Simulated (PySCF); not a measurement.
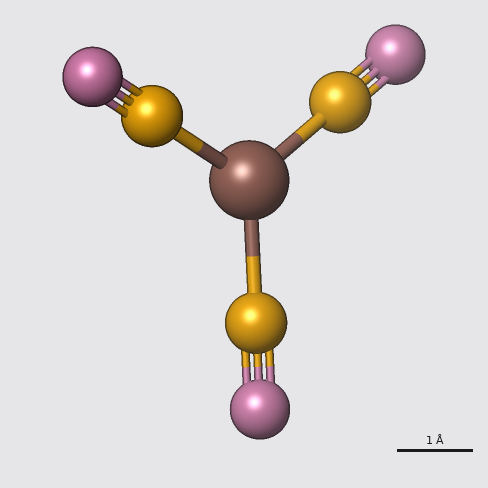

Figure made from data computed with PySCF.

The picture shows a molecular structure as a ball-and-stick model. Multiple sticks mark multiple bonds (one Kekulé form). Colours: nitrogen pink, carbon orange, gallium brown.

Identify the structure.

The molecule is C₃GaN₃. As SMILES it reads `N#[C][Ga]([C]#N)[C]#N`. Among its groups: nitrile. All atoms lie on one plane. Coordination: 3 C linear; 1 Ga trigonal planar.

Time and hardware: the PBE0-D3(BJ)/def2-SVP geometry optimisation behind this (7 atoms in its input) took 44 s on one thread of Intel Xeon 6975P-C, with a peak memory of 0.49 GiB. The host was shared with other jobs, which can slow a run.
